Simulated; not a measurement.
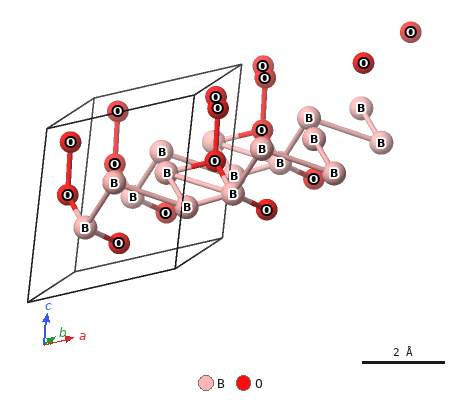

This is the input geometry for a relaxation of a crystal of BO (built on the random type) (coarse preliminary run). A ball-and-stick model of the cell of the calculation, reduced to other axes, repeated 2 × 2 × 1 with one cell outlined, seen slightly off an axis. Lengths and directions refer to the drawn axes.

Case: random cell without symmetry.

The calculation used DFT PBE, scalar-relativistic, plane waves, PAW.

Input
```yaml
crystal:
  lattice:
    - [4.3903179715, 0.0, 0.0]
    - [1.0627567189, 3.6057721173, 0.0]
    - [-1.7413518612, -0.1363912267, 3.9588206417]
  atoms:
    - { symbol: B, position: [0.6868824093, 0.7907059814, 0.4403738876] }
    - { symbol: B, position: [0.488401065, 0.3060166167, 0.5652518927] }
    - { symbol: B, position: [0.4169958888, 0.5103667579, 0.0675727978] }
    - { symbol: B, position: [0.6934115086, 0.075253283, 0.3524153194] }
    - { symbol: O, position: [0.1675984196, 0.9711551272, 0.4793172744] }
    - { symbol: O, position: [0.1435753211, 0.1174595219, 0.8829525154] }
    - { symbol: O, position: [0.4886644338, 0.9864489771, 0.5978021913] }
    - { symbol: O, position: [0.8653311746, 0.6430249559, 0.7700789416] }
basis:
  ecutwfc: 420
kpoints:
  mp_grid: { grid: [4, 6, 4] }
hamiltonian:
  xc: pbe
scf:
  occupations: { method: gaussian, width: 0.1 }
  lower_state_search: "off"
output:
  forces: true
  stress: true
  eigenvalues: true
relax:
  adjacent_minimum: "off"
  f_tol: 0.04
  max_steps: 70
  cell: { stress_tol: 0.4 }
```

### Predict the outcome.

O6 moves most relative to the cell: 1.92 Å along [−1 1 −2]. Largest moves by element: O 1.92 Å, B 1.61 Å. Cell: a 3.759 → 3.991 Å (+6.2 %), b 4.327 → 5.354 Å (+23.7 %), c 4.390 → 4.516 Å (+2.9 %), α 66.3° → 69.8°, β 73.6° → 79.8°, γ 81.7° → 86.8°. Volume +42.2 %. Among the contacts that change: B2–B3 2.263 → 4.335 Å, O5–O6 1.790 → 3.839 Å, B1–B3 1.948 → 3.936 Å, B2–B4 1.551 → 3.408 Å. New near contacts form: B2–B3 (2.31 → 1.72 Å), B2–O5 (2.04 → 1.49 Å), B3–O6 (2.04 → 1.37 Å), B3–O8 (2.18 → 1.37 Å). Near contacts open: B1–B4 (1.20 → 2.79 Å), B2–B4 (1.55 → 3.41 Å), O5–O7 (1.31 → 2.35 Å). Bond angles that change, for instance: B1–O7–B2 102.2° → 156.4°, O7–B1–O8 78.7° → 112.8°. The space group stays P1 (No. 1). The energy falls by 3938 meV per atom in 35 accepted moves (41 points after the start). The largest force component goes from 25 to 0.014 eV/Å. The pressure goes from 77.91 to 0.04 GPa. The line search rejected the trial steps at points 20, 39 of the run, counted from 0. The SCF was repeated 4 times at an unchanged geometry on a basis and grid sized afresh for the cell, which shifted the energy by 53.6 meV per atom at most.

Step by step:

```
step  E − E(0), meV/atom  largest force component, eV/Å  pressure, GPa  volume, Å³/atom                      note
   0                0.00                        24.8556          77.91            7.834                          
   1             -988.00                         8.2915          30.17            8.293                          
   2            -1435.68                         3.5603           8.20            8.488                          
   3            -1824.71                         5.8521          -0.13            8.450                          
   4            -2242.79                         8.5618          -0.90            8.468                          
   5            -2622.32                         7.5046          13.33            8.458                          
   6            -2944.94                         4.5734          17.52            8.622                          
   7            -3187.30                         2.1475          12.61            8.998                          
   8            -3293.74                         1.9597           8.93            9.522                          
   9            -3377.69                         1.6611           5.55            9.728                          
  10            -3478.53                         2.0635          -0.03            9.977                          
  12            -3601.40                         1.0791           2.74           10.118                          
  13            -3648.82                         0.8108          -2.62           10.568                          
  15            -3724.03                         1.2268          -0.63           10.311                          
  17            -3822.74                         1.3949           0.89            9.926                          
  18            -3842.92                         0.6382          -0.10           10.072                          
  20            -3845.81                         0.8908          -0.51            9.902                  rejected
  21            -3858.85                         0.0888           0.25            9.908                          
  23            -3859.27                         0.0876          -0.42            9.938                          
  25            -3912.98                         0.0793           5.91            9.924  same geometry, new basis
  26            -3924.38                         0.2809           2.49           10.232                          
  28            -3926.58                         0.1423          -0.29           10.718                          
  30            -3926.93                         0.0488           0.07           10.715                          
  31            -3926.79                         0.0254           0.00           10.738                          
  33            -3935.76                         0.0470          -0.02           10.916                          
  34            -3935.55                         0.1241           0.22           11.011                          
  36            -3935.68                         0.0213           0.00           11.012                          
  38            -3937.72                         0.0426           0.03           11.110                          
  39            -3937.44                         0.1424           0.15           11.150                  rejected
  41            -3938.40                         0.0136           0.04           11.137  same geometry, new basis
```

Final geometry:

```
CELL_PARAMETERS angstrom
4.51018 -0.22626 -0.03527
0.90595 3.88647 0.06991
-1.81366 0.02678 5.03693
ATOMIC_POSITIONS crystal
B 0.78821 0.71729 0.52936
B 0.25373 0.07031 0.60366
B 0.26581 0.37640 0.84346
B 0.73305 0.35992 0.32298
O 0.91889 0.03636 0.43887
O 0.49948 0.33246 0.08991
O 0.47064 0.86076 0.53034
O 0.02106 0.64692 0.79718
```

After the run, drawn alike:

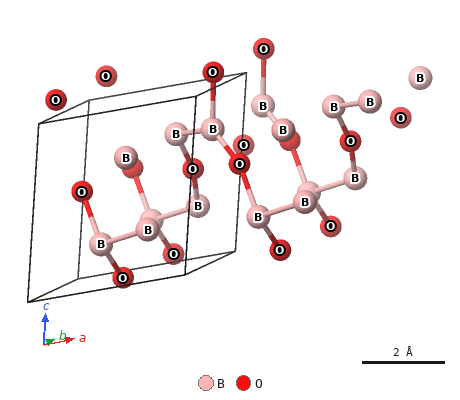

Run time: the PBE cell relaxation behind this (8 atoms in its input) needed 3.5 min of wall time on one thread (processor not recorded). The program was a development build.
